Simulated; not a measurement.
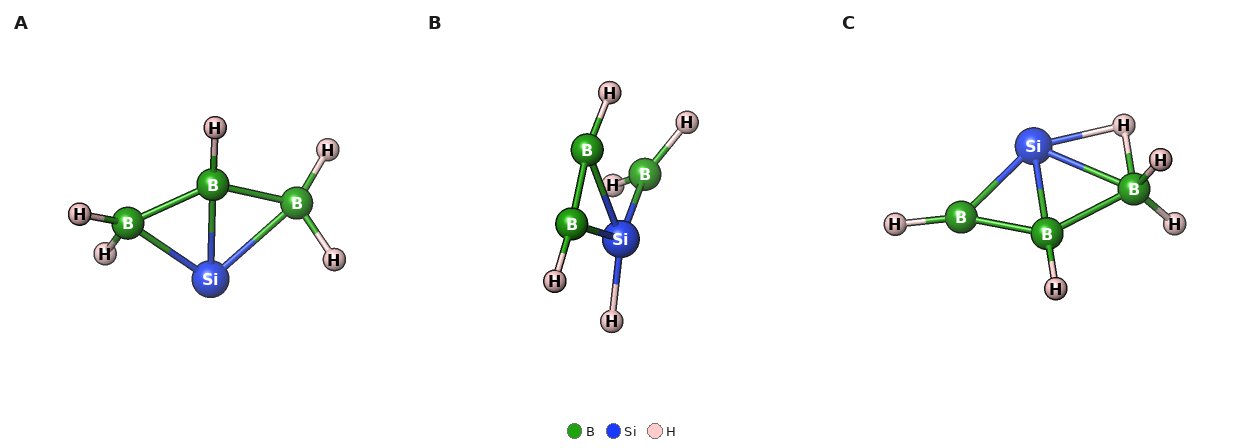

3 stationary structures of one formula. Geometries: PBE0-D4/def2-TZVP. Electronic energies: PBE0-D4/def2-TZVP, without zero-point energy. No frequency run is at hand to confirm each as a minimum. Each is one conformer, not always the lowest.

Rank them by energy, lowest first.

Answer. A is lowest; C lies 62.7 kJ/mol above it, B lies 130.9 kJ/mol above it.

Time and hardware: 3 timed runs behind this (inputs of 9 atoms) needed 28 to 57 s of wall time each, on 2 threads of Arm Neoverse V2. The hosts were shared with other jobs. The program was a development build.
